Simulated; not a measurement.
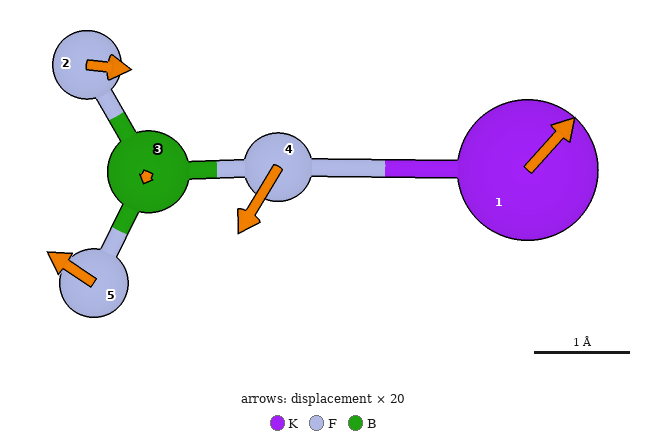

A relaxation of KBF3 (charge +1). The starting structure is drawn; orange arrows show the displacements, 20 times their true length. The two geometries are superimposed by the best rigid fit.

Style: ball-and-stick. Shown face on.

Theory: RKS PBE0-D4/def2-TZVP. Settings: force threshold 0.005 eV/Å; at most 200 steps.

Describe the change and its energy.

Answer. After 7 accepted moves (9 points after the start) the energy has fallen by 0.37 kcal/mol. The largest force component goes from 0.79 to 0.00012 eV/Å. The line search rejected the trial steps at points 2, 8 of the run, counted from 0. The forces were under the threshold at step 5 (counted from 0), but the run went on from there. The largest move after the best rigid fit is that of F4, 0.043 Å. By element the largest moves are F 0.043 Å, K 0.038 Å, B 0.007 Å. Some distances before and after: K1–F4 2.630 → 2.677 Å, B3–F4 1.366 → 1.346 Å, B3–F5 1.308 → 1.297 Å. Bond angles that change, for instance: K1–F4–B3 177.2° → 179.9°. The run took 18 s on 4 threads of Arm Neoverse V1, with other jobs on the host.
